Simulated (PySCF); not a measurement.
**Excited-state calculation, with input and output: CH5FN2Si2**

- system: CH5FN2Si2
- method: TDDFT B97-2/def2-SVPD, vertical, gas phase, core orbitals frozen in the response (PySCF 2.14.0)

The geometry comes from this level: GFN2-xTB. It belongs to a series of runs on one base structure; here: B97-2/def2-SVPD; 12 states; guess sap; conv 1e-07.

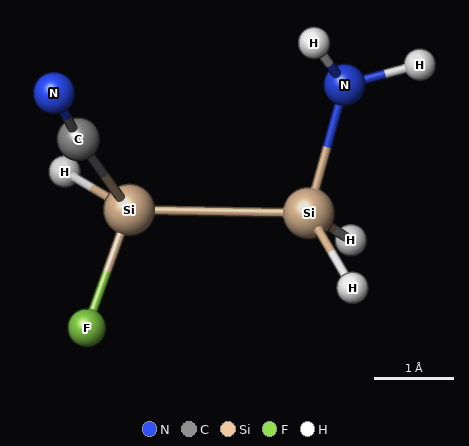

Fig. 1: The input geometry (ball-and-stick view, seen at a tilt). Bond lengths as drawn: C–N 1.15 Å, C–Si 1.87 Å, F–Si 1.62 Å, H–N 1.01 Å, H–Si 1.46 to 1.48 Å, N–Si 1.72 Å and Si–Si 2.30 Å.

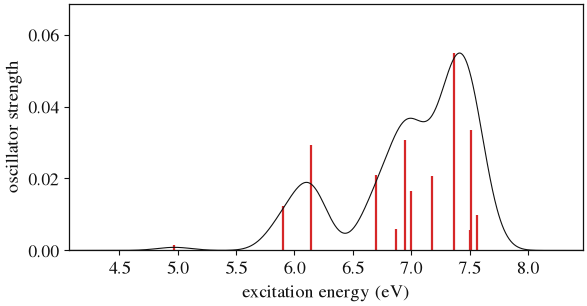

Fig. 2: Computed excitations as sticks (degenerate states added up, dark ones marked on the axis), with a Gaussian envelope of 0.35 eV full width at half maximum, scaled to the tallest. Of the 12 states the lowest lies at 4.97 eV (f = 0.002); the strongest line is at 7.37 eV, or 168 nm (f = 0.055).

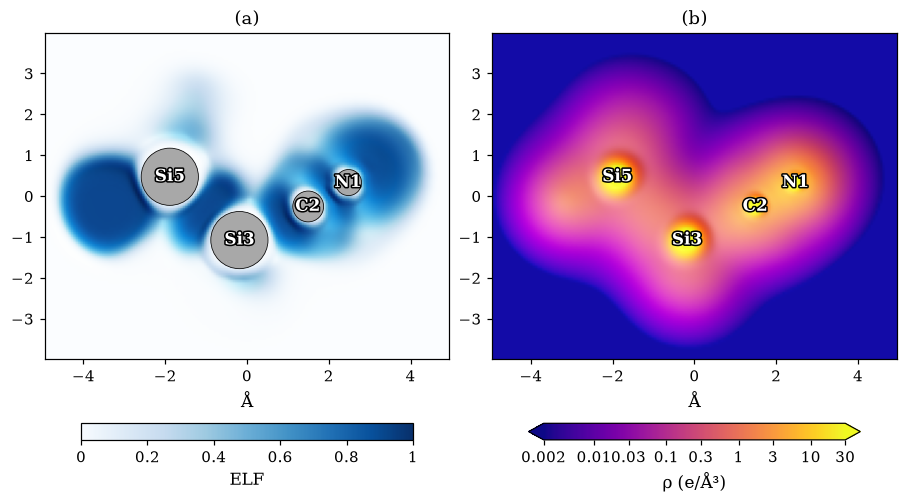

Fig. 3: (a) electron localisation function; (b) electron density on the plane of atoms C2, Si3 and Si5. Grey discs, where drawn, cover atomic cores. The section cuts through N, C and Si sites. C–N (1.15 Å): ρ is about 3.7 e/Å³ halfway; the ELF peaks at about 0.90 between the atoms (a double or triple bond). C–Si (1.87 Å): ρ at the midpoint is about 0.9 e/Å³; the ELF peaks at about 1 between the atoms (a covalent bond).

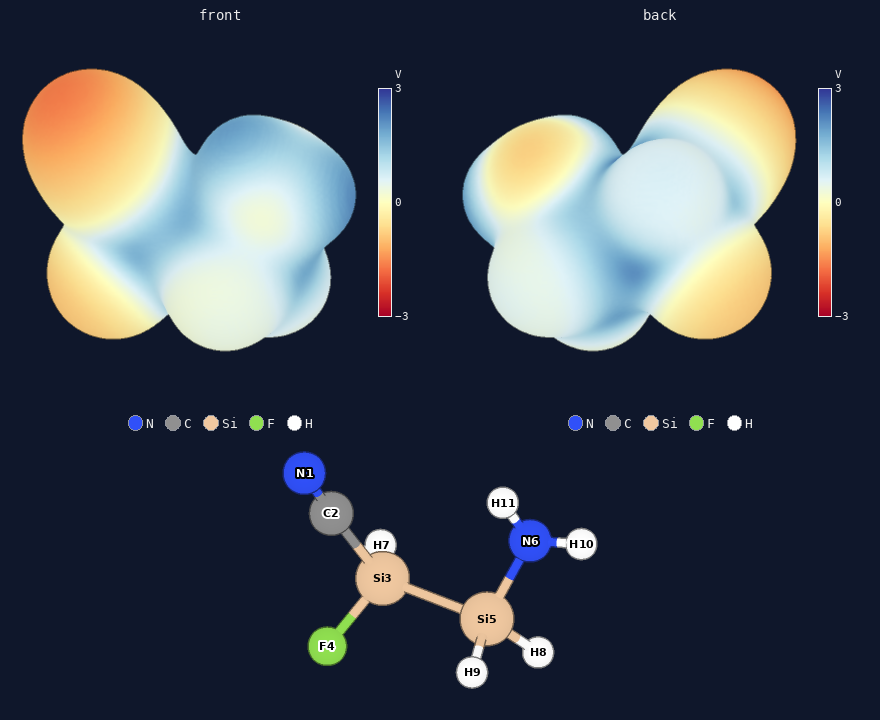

Fig. 4: The electrostatic potential painted on the density surface at 0.002 e/bohr³, seen at a tilt and from behind; red is negative and blue positive. The bare structure is drawn below in the same view. A positive charge is drawn to the negative regions and a negative charge to the positive ones.

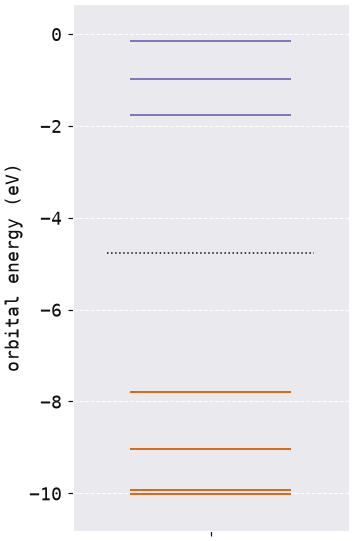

Fig. 5: Orbital energies near the frontier; the dotted line parts filled from empty levels, and levels within 0.02 eV of each other stand side by side. Highest filled −7.78 eV, lowest empty −1.77 eV, 6.01 eV apart.

The input and output of the run follow.

## Input
```
{"job": {"kind": "uv", "xc": "B97-2", "basis": "def2-SVPD", "nstates": 12, "ntriplets": 2, "tda": false, "scf": {"guess": "sap", "conv": 1e-07}}, "charge": 0, "multiplicity": 1}
N     -2.031690     2.459072    -0.354238
C     -1.809659     1.335030    -0.325875
Si    -1.296172    -0.464732    -0.261004
F     -2.335333    -1.119398     0.792533
Si     0.840218    -0.709413     0.559404
N      1.785353     0.377286    -0.383147
H     -1.750921    -1.009776    -1.537018
H      1.411176    -2.029075     0.270749
H      0.908165    -0.509651     2.020624
H      2.788870     0.337994    -0.310590
H      1.495417     1.335335    -0.497403
```

The first line tells a small driver script what to run in PySCF; the rest is the geometry in Å.

Command:
```bash
OMP_NUM_THREADS=1 python <driver script> task.json out
```

## Output
```
final grid: 95512 points
cycle   1  E = -825.0781905017  dE =  2.941e+00  |g| = 3.098e+00  |ddm| = 4.775e+01
cycle   2  E = -789.9786951499  dE =  3.510e+01  |g| = 9.057e+00  |ddm| = 4.786e+01
cycle   3  E = -826.8750458792  dE = -3.690e+01  |g| = 3.120e+00  |ddm| = 1.188e+01
cycle   4  E = -828.2306744852  dE = -1.356e+00  |g| = 1.977e+00  |ddm| = 3.607e+00
cycle   5  E = -828.9856402409  dE = -7.550e-01  |g| = 6.216e-01  |ddm| = 2.020e+00
cycle   6  E = -829.0710250714  dE = -8.538e-02  |g| = 3.255e-01  |ddm| = 1.056e+00
cycle   7  E = -829.0910470410  dE = -2.002e-02  |g| = 1.440e-01  |ddm| = 5.213e-01
cycle   8  E = -829.0955725312  dE = -4.525e-03  |g| = 3.681e-02  |ddm| = 1.687e-01
cycle   9  E = -829.0959112737  dE = -3.387e-04  |g| = 5.348e-03  |ddm| = 5.516e-02
cycle  10  E = -829.0959188872  dE = -7.613e-06  |g| = 1.036e-03  |ddm| = 8.480e-03
cycle  11  E = -829.0959192251  dE = -3.379e-07  |g| = 2.363e-04  |ddm| = 2.255e-03
cycle  12  E = -829.0959192415  dE = -1.644e-08  |g| = 5.265e-05  |ddm| = 4.974e-04
converged SCF energy = -829.0959192415

Static polarisability (au): isotropic 74.999, principal 64.091 72.860 88.047

Singlet excitations
state   eV       nm        f      main configurations
  1   4.9723    249.3   0.00152   H->L 0.99
  2   5.9032    210.0   0.01227   H->L+1 0.98
  3   6.1380    202.0   0.02926   H-1->L 0.93
  4   6.7000    185.1   0.02090   H->L+2 0.90
  5   6.8704    180.5   0.00605   H-2->L 0.54, H-3->L 0.13, H->L+3 0.12
  6   6.9499    178.4   0.03077   H->L+3 0.74, H-2->L 0.15
  7   6.9978    177.2   0.01647   H-1->L+1 0.37, H-3->L 0.33, H-2->L 0.10
  8   7.1800    172.7   0.02070   H-4->L 0.27, H-5->L 0.18, H-2->L 0.14
  9   7.3702    168.2   0.05487   H-4->L 0.28, H-1->L+1 0.19, H-3->L+1 0.18
 10   7.5038    165.2   0.00582   H->L+4 0.67, H-5->L 0.20
 11   7.5123    165.0   0.03361   H-3->L+1 0.52, H-1->L+1 0.10, H-2->L+1 0.09
 12   7.5634    163.9   0.00994   H-5->L 0.42, H-4->L 0.30, H->L+4 0.23

Triplet excitations (Tamm-Dancoff, eV): 4.8095 5.5727
```

## Summary

- outcome: converged
- total energy: −829.095919 hartree
- HOMO: −7.78 eV
- LUMO: −1.77 eV
- dipole moment: 3.98 D
- mean polarisability: 75.00 a.u.
- lowest singlet excitation: 4.97 eV
- hardware: 1 CPU thread, shared host
- wall time: 53 s
- peak memory: 0.64 GiB

## Notes

Settings chosen away from the usual ones: B97-2/def2-SVPD; 12 states; guess sap; conv 1e-07.

Hardware: one thread of Arm Neoverse N1. The machine was shared with other jobs.
